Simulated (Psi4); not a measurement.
## Single-point calculation, with input and output: AlF$_{4}$ (charge −1)

AlF$_{4}$, charge −1, SMILES [F][Al-]([F])([F])[F], computed with BP86/def2-SVP, RKS (Psi4 1.11).

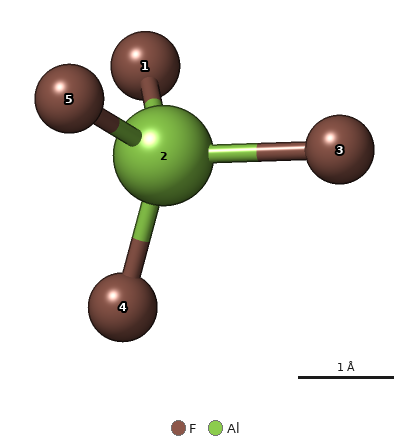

Figure 1. The input geometry (ball-and-stick view, seen at a tilt; atoms are numbered from 1 in the order of the input). Sticks mark near contacts. Bond lengths as drawn: Al–F 1.69 to 1.94 Å.

### Input file (job.inp)
```
memory 1600 mb

molecule {
  -1 1
  F      0.099939    -0.428363     1.734426
  Al     0.201439    -0.134363     0.074426
  F     -1.343000     0.895800    -0.496200
  F      0.235939    -1.604263    -0.756574
  F      1.611339     0.733737    -0.258374
  units angstrom
  symmetry c1
}

set globals {
  basis def2-SVP
}

energy_value = energy('bp86')
print_variables()
```

Machine: 1 thread of Intel Xeon (Granite Rapids), 64 GiB of memory available, shared host.

Launched with:
```bash
psi4 job.inp job.out -n 1
```

### Log
```
Psi4 1.11 release

   => Loading Basis Set <=

    Name: DEF2-SVP
    Role: ORBITAL
    Keyword: BASIS

         ---------------------------------------------------------
                                   SCF
                              RKS Reference
                        1 Threads,   1525 MiB Core
         ---------------------------------------------------------

  ==> Geometry <==

    Molecular point group: c1
    Full point group: C1

    Geometry (in Angstrom), charge = -1, multiplicity = 1:

       Center              X                  Y                   Z               Mass
    ------------   -----------------  -----------------  -----------------  -----------------
         F           -0.064317057017    -0.318789305137     1.673731226782    18.998403162730
         AL           0.037182942983    -0.024789305137     0.013731226782    26.981538530000
         F           -1.507256057017     1.005373694863    -0.556894773218    18.998403162730
         F            0.071682942983    -1.494689305137    -0.817268773218    18.998403162730
         F            1.447082942983     0.843310694863    -0.319068773218    18.998403162730

  Running in c1 symmetry.

  Rotational constants: A =      0.11666  B =      0.10422  C =      0.10422 [cm^-1]
  Rotational constants: A =   3497.30365  B =   3124.40037  C =   3124.34523 [MHz]
  Nuclear repulsion =  231.803542113855258

  Charge       = -1
  Multiplicity = 1
  Electrons    = 50
  Nalpha       = 25
  Nbeta        = 25

  ==> Algorithm <==

  SCF Algorithm Type is DF.
  DIIS enabled.
  MOM disabled.
  Fractional occupation disabled.
  Guess Type is SAD.
  Energy threshold   = 1.00e-06
  Density threshold  = 1.00e-06
  Integral threshold = 1.00e-12

  ==> Primary Basis <==

  Basis Set: DEF2-SVP
    Blend: DEF2-SVP
    Number of shells: 32
    Number of basis functions: 74
    Number of Cartesian functions: 79
    Spherical Harmonics?: true
    Max angular momentum: 2

  ==> DFT Potential <==

   => LibXC <=

    Version 7.1.2

   => Composite Functional: BP86 <=

    BP86 GGA Exchange-Correlation Functional

    Deriv               =              1
    GGA                 =           TRUE
    Meta                =          FALSE

    Exchange Hybrid     =          FALSE
    MP2 Hybrid          =          FALSE

   => Exchange Functionals <=

    1.0000     XC_GGA_X_B88

   => Correlation Functionals <=

    1.0000     XC_GGA_C_P86

   => LibXC Density Thresholds  <==

    XC_GGA_C_P86:  1.00E-15
    XC_GGA_X_B88:  1.00E-15

   => Molecular Quadrature <=

    Radial Scheme          =       TREUTLER
    Pruning Scheme         =           NONE
    Nuclear Scheme         =       TREUTLER

    Blocking Scheme        =         OCTREE
    BS radius alpha        =              1
    Pruning alpha          =              1
    Radial Points          =             75
    Spherical Points       =            302
    Total Points           =         109453
    Total Blocks           =            882
    Max Points             =            256
    Max Functions          =             71
    Weights Tolerance      =       1.00E-15

   => Loading Basis Set <=

    Name: (DEF2-SVP AUX)
    Role: JKFIT
    Keyword: DF_BASIS_SCF

  ==> Integral Setup <==

  DFHelper Memory: AOs need 0.020 GiB; user supplied 0.960 GiB.
  SCF_SUBTYPE=INCORE selected. In-core MEM_DF algorithm will be used.
  Using in-core AOs.

  ==> MemDFJK: Density-Fitted J/K Matrices <==

    J tasked:                   Yes
    K tasked:                    No
    wK tasked:                   No
    Memory [MiB]:               982
    Algorithm:                 Core
    Schwarz Cutoff:           1E-12
    Mask sparsity (%):       4.0906
    Fitting Condition:        1E-10

   => Auxiliary Basis Set <=

  Basis Set: (DEF2-SVP AUX)
    Blend: DEF2-UNIVERSAL-JKFIT
    Number of shells: 138
    Number of basis functions: 436
    Number of Cartesian functions: 527
    Spherical Harmonics?: true
    Max angular momentum: 4

  Cached 100.0% of DFT collocation blocks in 0.158 [GiB].

  Minimum eigenvalue in the overlap matrix is 4.1785695556E-02.
  Reciprocal condition number of the overlap matrix is 1.3352894334E-02.
    Using symmetric orthogonalization.

  ==> Pre-Iterations <==

  SCF Guess: Superposition of Atomic Densities via on-the-fly atomic UHF (no occupation information).

   -------------------------
    Irrep   Nso     Nmo
   -------------------------
     A         74      74
   -------------------------
    Total      74      74
   -------------------------

  ==> Iterations <==

                           Total Energy        Delta E     RMS |[F,P]|

   @DF-RKS iter SAD:  -640.71372842265328   -6.40714e+02   0.00000e+00
   @DF-RKS iter   1:  -641.51977626739836   -8.06048e-01   1.22750e-02 DIIS/ADIIS
   @DF-RKS iter   2:  -640.90899221052018    6.10784e-01   2.22714e-02 DIIS/ADIIS
   @DF-RKS iter   3:  -641.77258068439346   -8.63588e-01   1.54765e-03 DIIS/ADIIS
   @DF-RKS iter   4:  -641.77531564039862   -2.73496e-03   1.05193e-03 DIIS/ADIIS
   @DF-RKS iter   5:  -641.77730011968845   -1.98448e-03   1.17285e-04 DIIS/ADIIS
   @DF-RKS iter   6:  -641.77732410511885   -2.39854e-05   1.96550e-05 DIIS
   @DF-RKS iter   7:  -641.77732490071867   -7.95600e-07   2.05033e-06 DIIS
   @DF-RKS iter   8:  -641.77732490765152   -6.93285e-09   1.60557e-07 DIIS
  Energy and wave function converged.

  ==> Post-Iterations <==

   Electrons on quadrature grid:
      Ntotal   =   49.9999686612 ; deviation = -3.134e-05

    Orbital Energies [Eh]
    ---------------------

    Doubly Occupied:

       1A    -55.231483     2A    -24.032227     3A    -24.032146
       4A    -24.032138     5A    -23.996688     6A     -3.742827
       7A     -2.348940     8A     -2.348940     9A     -2.348466
      10A     -0.807795    11A     -0.794582    12A     -0.794572
      13A     -0.740146    14A     -0.206417    15A     -0.162357
      16A     -0.162354    17A     -0.147258    18A     -0.129697
      19A     -0.129688    20A     -0.116139    21A     -0.116132
      22A     -0.105719    23A     -0.103166    24A     -0.069770
      25A     -0.069769

    Virtual:

      26A      0.191419    27A      0.282569    28A      0.282591
      29A      0.284051    30A      0.387738    31A      0.538959
      32A      0.551290    33A      0.551296    34A      0.697572
      35A      0.697587    36A      0.854280    37A      0.956697
      38A      0.956716    39A      1.324822    40A      1.329890
      41A      1.329904    42A      1.337820    43A      1.337824
      44A      1.347637    45A      1.401883    46A      1.402488
      47A      1.402495    48A      1.479445    49A      1.480878
      50A      1.480884    51A      1.807694    52A      1.807712
      53A      1.819524    54A      2.045942    55A      3.174140
      56A      3.194359    57A      3.194370    58A      3.204164
      59A      3.204562    60A      3.204606    61A      3.205394
      62A      3.211245    63A      3.211265    64A      3.253534
      65A      3.253700    66A      3.295292    67A      3.295301
      68A      3.303087    69A      3.342298    70A      3.414161
      71A      3.414185    72A      3.540140    73A      3.652293
      74A      3.652299

    Final Occupation by Irrep:
              A
    DOCC [    25 ]
    NA   [    25 ]
    NB   [    25 ]

  @DF-RKS Final Energy:  -641.77732490765152

   => Energetics <=

    Nuclear Repulsion Energy =            231.8035421138552579
    One-Electron Energy =               -1370.1016965425765193
    Two-Electron Energy =                 557.5022705895144099
    DFT Exchange-Correlation Energy =     -60.9814410684445676
    Empirical Dispersion Energy =           0.0000000000000000
    VV10 Nonlocal Energy =                  0.0000000000000000
    Total Energy =                       -641.7773249076515185

Computation Completed

Properties will be evaluated at   0.000000,   0.000000,   0.000000 [a0]

Properties computed using the SCF density matrix

 Multipole Moments:

 ------------------------------------------------------------------------------------
     Multipole            Electronic (a.u.)      Nuclear  (a.u.)        Total (a.u.)
 ------------------------------------------------------------------------------------

 L = 1.  Multiply by 2.5417464519 to convert [e a0] to [Debye]
 Dipole X            :          0.2388596            0.0153317            0.2541913
 Dipole Y            :         -0.1591615           -0.0102214           -0.1693830
 Dipole Z            :          0.0882063            0.0056618            0.0938681
 Magnitude           :                                                    0.3195545

 ------------------------------------------------------------------------------------

	total time  =          1 seconds =       0.02 minutes

  Variable Map:
  ----------------------------------------------------------------------------
  "CURRENT ENERGY"              =>    -641.777324907652
  "CURRENT REFERENCE ENERGY"    =>    -641.777324907652
  "DD SOLVATION ENERGY"         =>       0.000000000000
  "DFT FUNCTIONAL TOTAL ENERGY" =>    -641.777324907652
  "DFT TOTAL ENERGY"            =>    -641.777324907652
  "DFT VV10 ENERGY"             =>       0.000000000000
  "DFT XC ENERGY"               =>     -60.981441068445
  "GRID ELECTRONS ALPHA"        =>      24.999984330617
  "GRID ELECTRONS BETA"         =>      24.999984330617
  "GRID ELECTRONS TOTAL"        =>      49.999968661233
  "NUCLEAR REPULSION ENERGY"    =>     231.803542113855
  "ONE-ELECTRON ENERGY"         =>   -1370.101696542577
  "PCM POLARIZATION ENERGY"     =>       0.000000000000
  "PE ENERGY"                   =>       0.000000000000
  "SCF ITERATION ENERGY"        =>    -641.777324907652
  "SCF ITERATIONS"              =>       8.000000000000
  "SCF TOTAL ENERGY"            =>    -641.777324907652
  "TWO-ELECTRON ENERGY"         =>     557.502270589514
  "XC GRID RADIAL POINTS"       =>      75.000000000000
  "XC GRID SPHERICAL POINTS"    =>     302.000000000000
  "XC GRID TOTAL POINTS"        =>  109453.000000000000

  Array Variable Map:
  ----------------------------------------------------------------------------
  "CURRENT DIPOLE"              =>       0.254191338912 ... 0.093868096841 1 by 3
  "SCF DIPOLE"                  =>       0.254191338912 ... 0.093868096841 1 by 3
  "SCF TOTAL ENERGIES"          =>    -640.713728422653 ... -641.777324907652 1 by 9

    Psi4 run time: 0:00:01.65
```

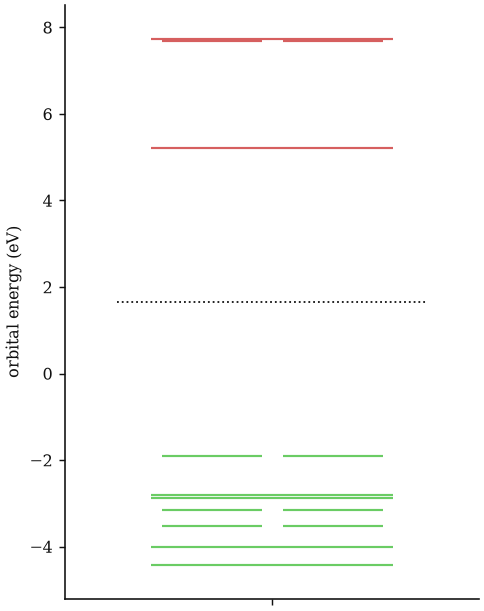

Figure 2. Orbital energies near the frontier; the dotted line parts filled from empty levels, and levels within 0.02 eV of each other stand side by side. Highest filled −1.90 eV, lowest empty 5.21 eV, 7.11 eV apart.

### Results in brief

| quantity | value |
| --- | --- |
| outcome | converged |
| total energy | −641.777325 hartree |
| basis functions | 74 |
| HOMO | −1.90 eV |
| LUMO | 5.21 eV |
| wall time | 2.4 s |
| peak memory | 0.38 GiB |
